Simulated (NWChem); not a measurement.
## Single-point calculation, with input and output: CuNH$_{2}$

CuNH$_{2}$, computed with TPSS/def2-SVP, RKS, dispersion D3(0) (NWChem 7.3.0).

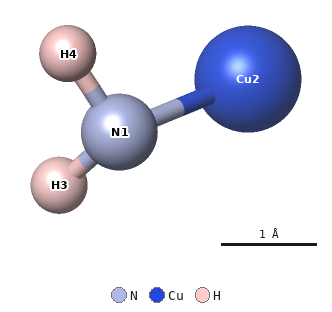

Figure 1. The input geometry (ball-and-stick view, seen at a tilt; atoms are numbered from 1 in the order of the input). Sticks mark near contacts. Bond lengths as drawn: Cu–N 1.83 Å and H–N 1.02 Å.

### The input
```
start mol
title "CuH2N"
memory 2200 mb

geometry units angstroms noautosym nocenter noautoz
N     -1.511170     2.650630     0.741610
Cu    -2.937020     3.617470     1.359940
H     -1.247830     3.050690    -0.158210
H     -1.858610     1.719640     0.514380
end

basis "ao basis" spherical bse
* library def2-SVP
end

dft
xc xtpss03 ctpss03
disp vdw 3
grid fine
convergence energy 1e-08
maxiter 100
mulliken
print low
end

task dft energy
```

Hardware: 1 thread of AMD EPYC (Zen 3), 16 GiB of memory available, shared host.

Command:
```bash
nwchem mol.nw > mol.out
```

### Output
```
Northwest Computational Chemistry Package (NWChem) 7.3.0
             --------------------------------------------------------

           Job information
           ---------------

    nwchem branch   = 7.3.0
    use scalapack   = T
    input           = mol.nw
    prefix          = mol.
    data base       = ./mol.db
    status          = startup
    nproc           =        1

           Memory information
           ------------------

    heap     =     72089594 doubles =      550.0 Mbytes
    stack    =     72089599 doubles =      550.0 Mbytes
    global   =    144179200 doubles =     1100.0 Mbytes (distinct from heap & stack)
    total    =    288358393 doubles =     2200.0 Mbytes
    verify   = yes
    hardfail = no

           Directory information
           ---------------------

  0 permanent = .
  0 scratch   = .

                                NWChem Input Module
                                -------------------

                                       CuH2N
                                       -----

 Scaling coordinates for geometry "geometry" by  1.889725989
 (inverse scale =  0.529177249)

                             Geometry "geometry" -> ""
                             -------------------------

 Output coordinates in angstroms (scale by  1.889725989 to convert to a.u.)

  No.       Tag          Charge          X              Y              Z
 ---- ---------------- ---------- -------------- -------------- --------------
    1 N                    7.0000    -1.51117000     2.65063000     0.74161000
    2 Cu                  29.0000    -2.93702000     3.61747000     1.35994000
    3 H                    1.0000    -1.24783000     3.05069000    -0.15821000
    4 H                    1.0000    -1.85861000     1.71964000     0.51438000

      Atomic Mass
      -----------

      N                 14.003070
      Cu                62.929800
      H                  1.007825

 Effective nuclear repulsion energy (a.u.)      79.3978756686

            Nuclear Dipole moment (a.u.)
            ----------------------------
        X                 Y               Z
 ---------------- ---------------- ----------------
  -186.8149286215   242.3221524402    85.0106464045

            XYZ format geometry
            -------------------
     4
 geometry
 N                    -1.51117000     2.65063000     0.74161000
 Cu                   -2.93702000     3.61747000     1.35994000
 H                    -1.24783000     3.05069000    -0.15821000
 H                    -1.85861000     1.71964000     0.51438000

 ==============================================================================
                                internuclear distances
 ------------------------------------------------------------------------------
       center one      |      center two      | atomic units |  angstroms
 ------------------------------------------------------------------------------
    2 Cu               |   1 N                |     3.45885  |     1.83034
    3 H                |   1 N                |     1.92629  |     1.01935
    4 H                |   1 N                |     1.92631  |     1.01936
 ------------------------------------------------------------------------------
                         number of included internuclear distances:          3
 ==============================================================================

 ==============================================================================
                                 internuclear angles
 ------------------------------------------------------------------------------
        center 1       |       center 2       |       center 3       |  degrees
 ------------------------------------------------------------------------------
    2 Cu               |   1 N                |   3 H                |   106.99
    2 Cu               |   1 N                |   4 H                |   106.99
    3 H                |   1 N                |   4 H                |   104.46
 ------------------------------------------------------------------------------
                            number of included internuclear angles:          3
 ==============================================================================

 Summary of "ao basis" -> "" (spherical)
 ------------------------------------------------------------------------------
       Tag                 Description            Shells   Functions and Types
 ---------------- ------------------------------  ------  ---------------------
 *                          def2-SVP                  on all atoms

                                 NWChem DFT Module
                                 -----------------

                                       CuH2N

                      Basis "ao basis" -> "ao basis" (spherical)
                      -----
  [basis functions not shown]

 Summary of "ao basis" -> "ao basis" (spherical)
 ------------------------------------------------------------------------------
       Tag                 Description            Shells   Functions and Types
 ---------------- ------------------------------  ------  ---------------------
 N                          def2-SVP                 6       14   3s2p1d
 Cu                         def2-SVP                11       31   5s3p2d1f
 H                          def2-SVP                 3        5   2s1p

  Caching 1-el integrals
   Time after variat. SCF:      0.8

     ---------------------------------------------
      Total Density - Mulliken Population Analysis
     ---------------------------------------------

    Atom       Charge   Shell Charges
 -----------   ------   -------------------------------------------------------
    1 N    7     7.75   1.99  1.05  0.51  2.45  1.74  0.01
    2 Cu  29    28.71   2.00  2.00  2.00  0.64 -0.01  6.00  6.01  0.10  8.42  1.56  0.00
    3 H    1     0.77   0.60  0.13  0.04
    4 H    1     0.77   0.60  0.13  0.04
   Time prior to 1st pass:      0.8

           Memory utilization after 1st SCF pass:
           Heap Space remaining (MW):       37.09            37092106
          Stack Space remaining (MW):       72.09            72089156

   convergence    iter        energy       DeltaE   RMS-Dens  Diis-err    time
 ---------------- ----- ----------------- --------- --------- ---------  ------
 d= 0,ls=0.0,diis     1  -1696.0072899684 -1.78D+03  3.36D-01  2.12D+00     2.4
 d= 0,ls=0.0,diis     2  -1676.6260181019  1.94D+01  3.29D-01  1.28D+02     3.6
 d= 0,ls=0.0,diis     3  -1695.8789959387 -1.93D+01  2.79D-02  3.45D+00     4.7
 d= 0,ls=0.0,diis     4  -1696.1404791307 -2.61D-01  9.37D-03  4.67D-01     5.8
 d= 0,ls=0.0,diis     5  -1696.1978699182 -5.74D-02  2.17D-03  1.18D-02     6.9
  Resetting Diis
 d= 0,ls=0.0,diis     6  -1696.1984657728 -5.96D-04  1.31D-03  2.94D-03     8.1
 d= 0,ls=0.0,diis     7  -1696.1990054337 -5.40D-04  1.27D-04  7.72D-06     9.3
 d= 0,ls=0.0,diis     8  -1696.1989985062  6.93D-06  9.57D-05  9.18D-05    10.5
 d= 0,ls=0.0,diis     9  -1696.1990061633 -7.66D-06  1.93D-05  6.73D-07    11.7
 d= 0,ls=0.0,diis    10  -1696.1990061955 -3.22D-08  1.05D-05  2.47D-07    12.9
 d= 0,ls=0.0,diis    11  -1696.1990062291 -3.36D-08  2.03D-06  2.90D-08    14.2
 d= 0,ls=0.0,diis    12  -1696.1990062324 -3.31D-09  2.14D-07  1.71D-10    15.5

         Total DFT energy =    -1696.199006232378
      One electron energy =    -2520.199030858932
           Coulomb energy =      819.433385127833
    Exchange-Corr. energy =      -74.830311655139
 Nuclear repulsion energy =       79.397875668599

    Dispersion correction =       -0.000924514738

 Numeric. integr. density =       38.000000320911

     Total iterative time =     14.6s

     ---------------------------------------------
      Total Density - Mulliken Population Analysis
     ---------------------------------------------

    Atom       Charge   Shell Charges
 -----------   ------   -------------------------------------------------------
    1 N    7     7.37   1.99  1.03  0.52  2.32  1.50  0.02
    2 Cu  29    28.83   2.00  2.00  2.00  0.90  0.03  6.00  6.00  0.18  7.80  1.91  0.00
    3 H    1     0.90   0.73  0.13  0.04
    4 H    1     0.90   0.73  0.13  0.04

     -------------------------------------------
      Total Density - Lowdin Population Analysis
     -------------------------------------------

    Atom       Charge   Shell Charges
 -----------   ------   -------------------------------------------------------
    1 N    7     7.28   1.97  0.78  0.51  2.14  1.86  0.03
    2 Cu  29    28.80   2.00  2.00  1.96  0.65  0.21  5.99  5.89  0.32  7.62  2.15  0.00
    3 H    1     0.96   0.61  0.22  0.13
    4 H    1     0.96   0.61  0.22  0.13

 Task  times  cpu:       15.4s     wall:       15.4s
 Total times  cpu:       15.5s     wall:       15.5s
```

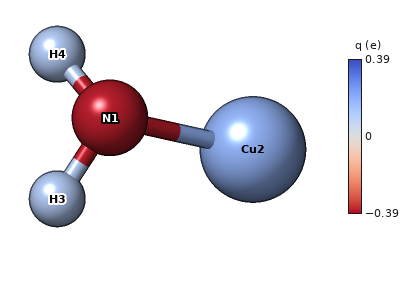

Figure 2. Mulliken charges, as the colour of each atom (ball-and-stick view, seen at an oblique angle; atoms are numbered from 1 in the order of the input). By element: N −0.37, Cu +0.17 and H +0.10 e.

### Key numbers

- outcome: converged
- total energy: −1696.199006 hartree
- dispersion energy: −0.000925 hartree
- wall time: 17 s
- peak memory: 0.11 GiB
